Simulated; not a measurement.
## Molecular dynamics of C₂H₄Al (charge −1) (part 1 of 3)

System: C₂H₄Al, charge −1.
Method: RKS r2SCANh-D4/def2-SVP.

It belongs to a series of runs on one base structure; here: dynamics from the highest image of the converged band. Figures and captions count atoms from 1; the log counts them from 0 in places.

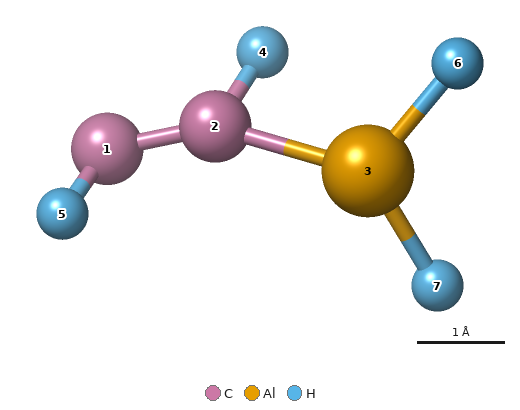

*The starting structure (ball-and-stick view, seen at a tilt; atoms are numbered from 1 in the order of the input). Sticks mark near contacts.*

Bond lengths as drawn: Al–C 1.93 Å, Al–H 1.63 Å, C–C 1.34 Å and C–H 1.12 to 1.15 Å.

## Input
```yaml
crystal:
  periodic: [false, false, false]
  atoms:
    - { symbol: C, position_ang: [-1.037927, -0.678099, -1.544042] }
    - { symbol: C, position_ang: [-0.593075, -0.115136, -0.417529] }
    - { symbol: Al, position_ang: [0.711184, 0.151796, 0.980715] }
    - { symbol: H, position_ang: [-0.812876, 1.002781, -0.283714] }
    - { symbol: H, position_ang: [-0.909702, -1.786802, -1.550337] }
    - { symbol: H, position_ang: [0.315033, 1.295863, 2.068322] }
    - { symbol: H, position_ang: [2.327354, 0.129597, 0.746573] }
total_charge: -1
basis:
  gaussian: { orbitals: def2-SVP }
hamiltonian:
  xc: r2scanh
  dispersion: d4
md:
  timestep: 0.5
  n_steps: 193
  ensemble: nve
  temperature: 300.0
  initial_velocities: maxwell_boltzmann
  seed: 5239
```

Command:
```bash
dft run input.yaml --threads 1 --pin off --max-ram 2048MiB --backend cpu --events-out ev --progress --plain --runs-dir out
```

## Output
```
Engine: dft, aarch64-unknown-linux-gnu
Functional definition: r2SCANh
  parameter a = 0.1
  parameter k0 = 0.174
  parameter k1 = 0.065
  parameter a1 = 4.9479
  exchange = (1 - a)*r2scan_x(k0 = k0, k1 = k1, a1 = a1) + a*exact_x
  correlation = r2scan_c
728 factors; integrals over basis functions are off by at most 4.0e-4 eV
mean field evaluation 1: about -8724.2564 eV, gradient 2.8e1 eV
mean field evaluation 2: about -8696.7378 eV, gradient 7.8e1 eV
mean field evaluation 4: about -8726.8944 eV, gradient 7.2e0 eV
mean field evaluation 8: about -8727.0522 eV, gradient 5.5e-2 eV
mean field evaluation 16: about -8727.0524 eV, gradient 1.8e-6 eV
mean field -8727.05242532 eV, -320.7132612220 hartree, gradient 2.0e-6 eV, S^2 0.000000; 0 other end points of the search recorded, 0 dependent functions left out
the calculation of the forces begins
reference -8727.05243510 eV, -320.7132615815 hartree; 15, 15 occupied and 51, 51 virtual orbitals, 728 factors
md step     0: t =     0.00 fs  T =   300.0 K  F+E_penalty+E_count = -8727.08654713 eV  E_kin = 0.193890 eV  conserved = -8726.89265713 eV  (27 SCF iters)
these checks for a lower state are left out or cut short: starts, cluster_reference, orbital_swaps, neighbouring_geometries, increment
728 factors; integrals over basis functions are off by at most 3.9e-4 eV
mean field -8727.05040578 eV, -320.7131870052 hartree, gradient 5.1e-5 eV, S^2 0.000000; 0 other end points of the search recorded, 0 dependent functions left out
the calculation of the forces begins
reference -8727.05041555 eV, -320.7131873644 hartree; 15, 15 occupied and 51, 51 virtual orbitals, 728 factors
md step     1: t =     0.50 fs  T =   296.9 K  F+E_penalty+E_count = -8727.08451771 eV  E_kin = 0.191880 eV  conserved = -8726.89263778 eV  (25 SCF iters)
[... from here on the SCF iterations and repeated set-up lines of each step are left out, up to the last step ...]
md step     2: t =     1.00 fs  T =   288.1 K  F+E_penalty+E_count = -8727.07878605 eV  E_kin = 0.186208 eV  conserved = -8726.89257767 eV  (26 SCF iters)
md step     3: t =     1.50 fs  T =   275.1 K  F+E_penalty+E_count = -8727.07030642 eV  E_kin = 0.177816 eV  conserved = -8726.89249083 eV  (26 SCF iters)
md step     4: t =     2.00 fs  T =   260.0 K  F+E_penalty+E_count = -8727.06044960 eV  E_kin = 0.168050 eV  conserved = -8726.89239985 eV  (26 SCF iters)
md step     5: t =     2.50 fs  T =   245.0 K  F+E_penalty+E_count = -8727.05064947 eV  E_kin = 0.158321 eV  conserved = -8726.89232878 eV  (26 SCF iters)
md step     6: t =     3.00 fs  T =   231.7 K  F+E_penalty+E_count = -8727.04203418 eV  E_kin = 0.149741 eV  conserved = -8726.89229315 eV  (25 SCF iters)
md step     7: t =     3.50 fs  T =   221.1 K  F+E_penalty+E_count = -8727.03518691 eV  E_kin = 0.142893 eV  conserved = -8726.89229399 eV  (26 SCF iters)
md step     8: t =     4.00 fs  T =   213.2 K  F+E_penalty+E_count = -8727.03012629 eV  E_kin = 0.137807 eV  conserved = -8726.89231886 eV  (26 SCF iters)
md step     9: t =     4.50 fs  T =   207.6 K  F+E_penalty+E_count = -8727.02649148 eV  E_kin = 0.134142 eV  conserved = -8726.89234926 eV  (26 SCF iters)
md step    10: t =     5.00 fs  T =   203.4 K  F+E_penalty+E_count = -8727.02382346 eV  E_kin = 0.131454 eV  conserved = -8726.89236945 eV  (26 SCF iters)
md step    11: t =     5.50 fs  T =   200.3 K  F+E_penalty+E_count = -8727.02180842 eV  E_kin = 0.129436 eV  conserved = -8726.89237226 eV  (26 SCF iters)
md step    12: t =     6.00 fs  T =   198.1 K  F+E_penalty+E_count = -8727.02039421 eV  E_kin = 0.128035 eV  conserved = -8726.89235969 eV  (25 SCF iters)
md step    13: t =     6.50 fs  T =   197.2 K  F+E_penalty+E_count = -8727.01976571 eV  E_kin = 0.127426 eV  conserved = -8726.89233991 eV  (26 SCF iters)
md step    14: t =     7.00 fs  T =   197.9 K  F+E_penalty+E_count = -8727.02022291 eV  E_kin = 0.127900 eV  conserved = -8726.89232289 eV  (26 SCF iters)
md step    15: t =     7.50 fs  T =   200.7 K  F+E_penalty+E_count = -8727.02202590 eV  E_kin = 0.129709 eV  conserved = -8726.89231716 eV  (26 SCF iters)
md step    16: t =     8.00 fs  T =   205.7 K  F+E_penalty+E_count = -8727.02526026 eV  E_kin = 0.132933 eV  conserved = -8726.89232768 eV  (26 SCF iters)
md step    17: t =     8.50 fs  T =   212.6 K  F+E_penalty+E_count = -8727.02975517 eV  E_kin = 0.137400 eV  conserved = -8726.89235535 eV  (26 SCF iters)
md step    18: t =     9.00 fs  T =   220.7 K  F+E_penalty+E_count = -8727.03506470 eV  E_kin = 0.142667 eV  conserved = -8726.89239771 eV  (26 SCF iters)
md step    19: t =     9.50 fs  T =   229.1 K  F+E_penalty+E_count = -8727.04050813 eV  E_kin = 0.148059 eV  conserved = -8726.89244891 eV  (25 SCF iters)
md step    20: t =    10.00 fs  T =   236.4 K  F+E_penalty+E_count = -8727.04526313 eV  E_kin = 0.152763 eV  conserved = -8726.89250058 eV  (26 SCF iters)
md step    21: t =    10.50 fs  T =   241.3 K  F+E_penalty+E_count = -8727.04849958 eV  E_kin = 0.155957 eV  conserved = -8726.89254270 eV  (25 SCF iters)
md step    22: t =    11.00 fs  T =   242.9 K  F+E_penalty+E_count = -8727.04953919 eV  E_kin = 0.156974 eV  conserved = -8726.89256520 eV  (26 SCF iters)
md step    23: t =    11.50 fs  T =   240.5 K  F+E_penalty+E_count = -8727.04801720 eV  E_kin = 0.155458 eV  conserved = -8726.89255951 eV  (26 SCF iters)
md step    24: t =    12.00 fs  T =   234.4 K  F+E_penalty+E_count = -8727.04401407 eV  E_kin = 0.151492 eV  conserved = -8726.89252178 eV  (25 SCF iters)
md step    25: t =    12.50 fs  T =   225.4 K  F+E_penalty+E_count = -8727.03811227 eV  E_kin = 0.145657 eV  conserved = -8726.89245547 eV  (26 SCF iters)
md step    26: t =    13.00 fs  T =   215.0 K  F+E_penalty+E_count = -8727.03133794 eV  E_kin = 0.138965 eV  conserved = -8726.89237268 eV  (26 SCF iters)
md step    27: t =    13.50 fs  T =   205.3 K  F+E_penalty+E_count = -8727.02496982 eV  E_kin = 0.132677 eV  conserved = -8726.89229238 eV  (26 SCF iters)
md step    28: t =    14.00 fs  T =   198.1 K  F+E_penalty+E_count = -8727.02024549 eV  E_kin = 0.128010 eV  conserved = -8726.89223504 eV  (26 SCF iters)
md step    29: t =    14.50 fs  T =   194.7 K  F+E_penalty+E_count = -8727.01804803 eV  E_kin = 0.125833 eV  conserved = -8726.89221531 eV  (26 SCF iters)
md step    30: t =    15.00 fs  T =   195.6 K  F+E_penalty+E_count = -8727.01868280 eV  E_kin = 0.126446 eV  conserved = -8726.89223638 eV  (26 SCF iters)
md step    31: t =    15.50 fs  T =   200.4 K  F+E_penalty+E_count = -8727.02182890 eV  E_kin = 0.129540 eV  conserved = -8726.89228900 eV  (26 SCF iters)
md step    32: t =    16.00 fs  T =   207.8 K  F+E_penalty+E_count = -8727.02667921 eV  E_kin = 0.134323 eV  conserved = -8726.89235582 eV  (26 SCF iters)
md step    33: t =    16.50 fs  T =   216.3 K  F+E_penalty+E_count = -8727.03220474 eV  E_kin = 0.139786 eV  conserved = -8726.89241829 eV  (26 SCF iters)
md step    34: t =    17.00 fs  T =   224.3 K  F+E_penalty+E_count = -8727.03743923 eV  E_kin = 0.144976 eV  conserved = -8726.89246292 eV  (26 SCF iters)
md step    35: t =    17.50 fs  T =   230.9 K  F+E_penalty+E_count = -8727.04169072 eV  E_kin = 0.149207 eV  conserved = -8726.89248379 eV  (26 SCF iters)
md step    36: t =    18.00 fs  T =   235.4 K  F+E_penalty+E_count = -8727.04463641 eV  E_kin = 0.152154 eV  conserved = -8726.89248224 eV  (25 SCF iters)
md step    37: t =    18.50 fs  T =   238.0 K  F+E_penalty+E_count = -8727.04630544 eV  E_kin = 0.153841 eV  conserved = -8726.89246428 eV  (27 SCF iters)
md step    38: t =    19.00 fs  T =   239.1 K  F+E_penalty+E_count = -8727.04698610 eV  E_kin = 0.154548 eV  conserved = -8726.89243791 eV  (27 SCF iters)
md step    39: t =    19.50 fs  T =   239.3 K  F+E_penalty+E_count = -8727.04709940 eV  E_kin = 0.154688 eV  conserved = -8726.89241092 eV  (27 SCF iters)
md step    40: t =    20.00 fs  T =   239.3 K  F+E_penalty+E_count = -8727.04707369 eV  E_kin = 0.154684 eV  conserved = -8726.89239004 eV  (26 SCF iters)
md step    41: t =    20.50 fs  T =   239.6 K  F+E_penalty+E_count = -8727.04724007 eV  E_kin = 0.154861 eV  conserved = -8726.89237915 eV  (27 SCF iters)
md step    42: t =    21.00 fs  T =   240.4 K  F+E_penalty+E_count = -8727.04776513 eV  E_kin = 0.155385 eV  conserved = -8726.89238013 eV  (27 SCF iters)
md step    43: t =    21.50 fs  T =   241.7 K  F+E_penalty+E_count = -8727.04862273 eV  E_kin = 0.156231 eV  conserved = -8726.89239207 eV  (27 SCF iters)
md step    44: t =    22.00 fs  T =   243.2 K  F+E_penalty+E_count = -8727.04961061 eV  E_kin = 0.157199 eV  conserved = -8726.89241125 eV  (28 SCF iters)
md step    45: t =    22.50 fs  T =   244.4 K  F+E_penalty+E_count = -8727.05041185 eV  E_kin = 0.157980 eV  conserved = -8726.89243136 eV  (27 SCF iters)
md step    46: t =    23.00 fs  T =   244.9 K  F+E_penalty+E_count = -8727.05069721 eV  E_kin = 0.158253 eV  conserved = -8726.89244429 eV  (27 SCF iters)
md step    47: t =    23.50 fs  T =   244.2 K  F+E_penalty+E_count = -8727.05025374 eV  E_kin = 0.157812 eV  conserved = -8726.89244201 eV  (27 SCF iters)
md step    48: t =    24.00 fs  T =   242.4 K  F+E_penalty+E_count = -8727.04910911 eV  E_kin = 0.156690 eV  conserved = -8726.89241947 eV  (27 SCF iters)
md step    49: t =    24.50 fs  T =   240.2 K  F+E_penalty+E_count = -8727.04760710 eV  E_kin = 0.155229 eV  conserved = -8726.89237763 eV  (27 SCF iters)
md step    50: t =    25.00 fs  T =   238.4 K  F+E_penalty+E_count = -8727.04638842 eV  E_kin = 0.154063 eV  conserved = -8726.89232523 eV  (27 SCF iters)
md step    51: t =    25.50 fs  T =   238.2 K  F+E_penalty+E_count = -8727.04625319 eV  E_kin = 0.153976 eV  conserved = -8726.89227735 eV  (27 SCF iters)
md step    52: t =    26.00 fs  T =   240.9 K  F+E_penalty+E_count = -8727.04792946 eV  E_kin = 0.155679 eV  conserved = -8726.89225026 eV  (27 SCF iters)
md step    53: t =    26.50 fs  T =   246.9 K  F+E_penalty+E_count = -8727.05182563 eV  E_kin = 0.159571 eV  conserved = -8726.89225472 eV  (27 SCF iters)
md step    54: t =    27.00 fs  T =   256.2 K  F+E_penalty+E_count = -8727.05786830 eV  E_kin = 0.165577 eV  conserved = -8726.89229083 eV  (27 SCF iters)
md step    55: t =    27.50 fs  T =   267.9 K  F+E_penalty+E_count = -8727.06550017 eV  E_kin = 0.173152 eV  conserved = -8726.89234806 eV  (27 SCF iters)
md step    56: t =    28.00 fs  T =   280.7 K  F+E_penalty+E_count = -8727.07384094 eV  E_kin = 0.181431 eV  conserved = -8726.89240954 eV  (27 SCF iters)
md step    57: t =    28.50 fs  T =   293.2 K  F+E_penalty+E_count = -8727.08194339 eV  E_kin = 0.189484 eV  conserved = -8726.89245921 eV  (27 SCF iters)
md step    58: t =    29.00 fs  T =   304.1 K  F+E_penalty+E_count = -8727.08904212 eV  E_kin = 0.196556 eV  conserved = -8726.89248661 eV  (27 SCF iters)
md step    59: t =    29.50 fs  T =   312.9 K  F+E_penalty+E_count = -8727.09471655 eV  E_kin = 0.202227 eV  conserved = -8726.89248911 eV  (27 SCF iters)
md step    60: t =    30.00 fs  T =   319.5 K  F+E_penalty+E_count = -8727.09893594 eV  E_kin = 0.206466 eV  conserved = -8726.89247043 eV  (44 SCF iters)
md step    61: t =    30.50 fs  T =   324.3 K  F+E_penalty+E_count = -8727.10200442 eV  E_kin = 0.209566 eV  conserved = -8726.89243805 eV  (27 SCF iters)
md step    62: t =    31.00 fs  T =   328.1 K  F+E_penalty+E_count = -8727.10444536 eV  E_kin = 0.212045 eV  conserved = -8726.89240040 eV  (27 SCF iters)
md step    63: t =    31.50 fs  T =   331.9 K  F+E_penalty+E_count = -8727.10686669 eV  E_kin = 0.214501 eV  conserved = -8726.89236522 eV  (27 SCF iters)
md step    64: t =    32.00 fs  T =   336.5 K  F+E_penalty+E_count = -8727.10983524 eV  E_kin = 0.217496 eV  conserved = -8726.89233884 eV  (27 SCF iters)
md step    65: t =    32.50 fs  T =   342.6 K  F+E_penalty+E_count = -8727.11377483 eV  E_kin = 0.221449 eV  conserved = -8726.89232552 eV  (27 SCF iters)
md step    66: t =    33.00 fs  T =   350.6 K  F+E_penalty+E_count = -8727.11889545 eV  E_kin = 0.226568 eV  conserved = -8726.89232771 eV  (27 SCF iters)
md step    67: t =    33.50 fs  T =   360.2 K  F+E_penalty+E_count = -8727.12515603 eV  E_kin = 0.232810 eV  conserved = -8726.89234558 eV  (27 SCF iters)
md step    68: t =    34.00 fs  T =   371.2 K  F+E_penalty+E_count = -8727.13226493 eV  E_kin = 0.239888 eV  conserved = -8726.89237669 eV  (26 SCF iters)
md step    69: t =    34.50 fs  T =   382.6 K  F+E_penalty+E_count = -8727.13972241 eV  E_kin = 0.247307 eV  conserved = -8726.89241573 eV  (26 SCF iters)
md step    70: t =    35.00 fs  T =   393.7 K  F+E_penalty+E_count = -8727.14690697 eV  E_kin = 0.254451 eV  conserved = -8726.89245551 eV  (26 SCF iters)
md step    71: t =    35.50 fs  T =   403.4 K  F+E_penalty+E_count = -8727.15319629 eV  E_kin = 0.260709 eV  conserved = -8726.89248693 eV  (26 SCF iters)
md step    72: t =    36.00 fs  T =   411.0 K  F+E_penalty+E_count = -8727.15810770 eV  E_kin = 0.265606 eV  conserved = -8726.89250212 eV  (26 SCF iters)
md step    73: t =    36.50 fs  T =   416.1 K  F+E_penalty+E_count = -8727.16142072 eV  E_kin = 0.268924 eV  conserved = -8726.89249654 eV  (26 SCF iters)
md step    74: t =    37.00 fs  T =   419.0 K  F+E_penalty+E_count = -8727.16324290 eV  E_kin = 0.270771 eV  conserved = -8726.89247161 eV  (26 SCF iters)
md step    75: t =    37.50 fs  T =   420.2 K  F+E_penalty+E_count = -8727.16398337 eV  E_kin = 0.271548 eV  conserved = -8726.89243531 eV  (26 SCF iters)
md step    76: t =    38.00 fs  T =   420.6 K  F+E_penalty+E_count = -8727.16422722 eV  E_kin = 0.271827 eV  conserved = -8726.89239979 eV  (26 SCF iters)
md step    77: t =    38.50 fs  T =   421.1 K  F+E_penalty+E_count = -8727.16454599 eV  E_kin = 0.272169 eV  conserved = -8726.89237709 eV  (26 SCF iters)
md step    78: t =    39.00 fs  T =   422.3 K  F+E_penalty+E_count = -8727.16531309 eV  E_kin = 0.272939 eV  conserved = -8726.89237401 eV  (26 SCF iters)
md step    79: t =    39.50 fs  T =   424.3 K  F+E_penalty+E_count = -8727.16660017 eV  E_kin = 0.274211 eV  conserved = -8726.89238912 eV  (26 SCF iters)
md step    80: t =    40.00 fs  T =   426.7 K  F+E_penalty+E_count = -8727.16819817 eV  E_kin = 0.275785 eV  conserved = -8726.89241349 eV  (26 SCF iters)
md step    81: t =    40.50 fs  T =   429.1 K  F+E_penalty+E_count = -8727.16974998 eV  E_kin = 0.277315 eV  conserved = -8726.89243542 eV  (24 SCF iters)
md step    82: t =    41.00 fs  T =   430.9 K  F+E_penalty+E_count = -8727.17093061 eV  E_kin = 0.278485 eV  conserved = -8726.89244515 eV  (26 SCF iters)
md step    83: t =    41.50 fs  T =   431.9 K  F+E_penalty+E_count = -8727.17160048 eV  E_kin = 0.279163 eV  conserved = -8726.89243788 eV  (26 SCF iters)
md step    84: t =    42.00 fs  T =   432.4 K  F+E_penalty+E_count = -8727.17188029 eV  E_kin = 0.279465 eV  conserved = -8726.89241507 eV  (26 SCF iters)
md step    85: t =    42.50 fs  T =   432.8 K  F+E_penalty+E_count = -8727.17213253 eV  E_kin = 0.279750 eV  conserved = -8726.89238262 eV  (26 SCF iters)
md step    86: t =    43.00 fs  T =   434.0 K  F+E_penalty+E_count = -8727.17287130 eV  E_kin = 0.280523 eV  conserved = -8726.89234864 eV  (26 SCF iters)
md step    87: t =    43.50 fs  T =   436.8 K  F+E_penalty+E_count = -8727.17463605 eV  E_kin = 0.282315 eV  conserved = -8726.89232115 eV  (26 SCF iters)
md step    88: t =    44.00 fs  T =   441.8 K  F+E_penalty+E_count = -8727.17786404 eV  E_kin = 0.285557 eV  conserved = -8726.89230655 eV  (26 SCF iters)
md step    89: t =    44.50 fs  T =   449.4 K  F+E_penalty+E_count = -8727.18278618 eV  E_kin = 0.290477 eV  conserved = -8726.89230903 eV  (26 SCF iters)
md step    90: t =    45.00 fs  T =   459.6 K  F+E_penalty+E_count = -8727.18935884 eV  E_kin = 0.297029 eV  conserved = -8726.89233017 eV  (26 SCF iters)
md step    91: t =    45.50 fs  T =   471.7 K  F+E_penalty+E_count = -8727.19723776 eV  E_kin = 0.304869 eV  conserved = -8726.89236892 eV  (26 SCF iters)
md step    92: t =    46.00 fs  T =   484.9 K  F+E_penalty+E_count = -8727.20579617 eV  E_kin = 0.313375 eV  conserved = -8726.89242133 eV  (27 SCF iters)
md step    93: t =    46.50 fs  T =   497.8 K  F+E_penalty+E_count = -8727.21418893 eV  E_kin = 0.321708 eV  conserved = -8726.89248103 eV  (27 SCF iters)
md step    94: t =    47.00 fs  T =   508.9 K  F+E_penalty+E_count = -8727.22145959 eV  E_kin = 0.328921 eV  conserved = -8726.89253860 eV  (25 SCF iters)
md step    95: t =    47.50 fs  T =   517.0 K  F+E_penalty+E_count = -8727.22668885 eV  E_kin = 0.334105 eV  conserved = -8726.89258372 eV  (28 SCF iters)
md step    96: t =    48.00 fs  T =   520.7 K  F+E_penalty+E_count = -8727.22916367 eV  E_kin = 0.336558 eV  conserved = -8726.89260536 eV  (27 SCF iters)
md step    97: t =    48.50 fs  T =   519.8 K  F+E_penalty+E_count = -8727.22854249 eV  E_kin = 0.335946 eV  conserved = -8726.89259641 eV  (27 SCF iters)
md step    98: t =    49.00 fs  T =   514.3 K  F+E_penalty+E_count = -8727.22496511 eV  E_kin = 0.332409 eV  conserved = -8726.89255594 eV  (27 SCF iters)
md step    99: t =    49.50 fs  T =   505.3 K  F+E_penalty+E_count = -8727.21906400 eV  E_kin = 0.326573 eV  conserved = -8726.89249100 eV  (27 SCF iters)
md step   100: t =    50.00 fs  T =   494.2 K  F+E_penalty+E_count = -8727.21184930 eV  E_kin = 0.319433 eV  conserved = -8726.89241609 eV  (27 SCF iters)
md step   101: t =    50.50 fs  T =   483.0 K  F+E_penalty+E_count = -8727.20448173 eV  E_kin = 0.312133 eV  conserved = -8726.89234888 eV  (27 SCF iters)
md step   102: t =    51.00 fs  T =   473.0 K  F+E_penalty+E_count = -8727.19800080 eV  E_kin = 0.305697 eV  conserved = -8726.89230373 eV  (27 SCF iters)
md step   103: t =    51.50 fs  T =   465.4 K  F+E_penalty+E_count = -8727.19310457 eV  E_kin = 0.300818 eV  conserved = -8726.89228650 eV  (26 SCF iters)
md step   104: t =    52.00 fs  T =   460.7 K  F+E_penalty+E_count = -8727.19005903 eV  E_kin = 0.297766 eV  conserved = -8726.89229323 eV  (26 SCF iters)
md step   105: t =    52.50 fs  T =   458.7 K  F+E_penalty+E_count = -8727.18875649 eV  E_kin = 0.296443 eV  conserved = -8726.89231373 eV  (26 SCF iters)
```

Run time: the r2SCANh-D4/def2-SVP dynamics run behind this (7 atoms in its input) needed 8.4 min of wall time on one thread (processor not recorded). The program was a development build.
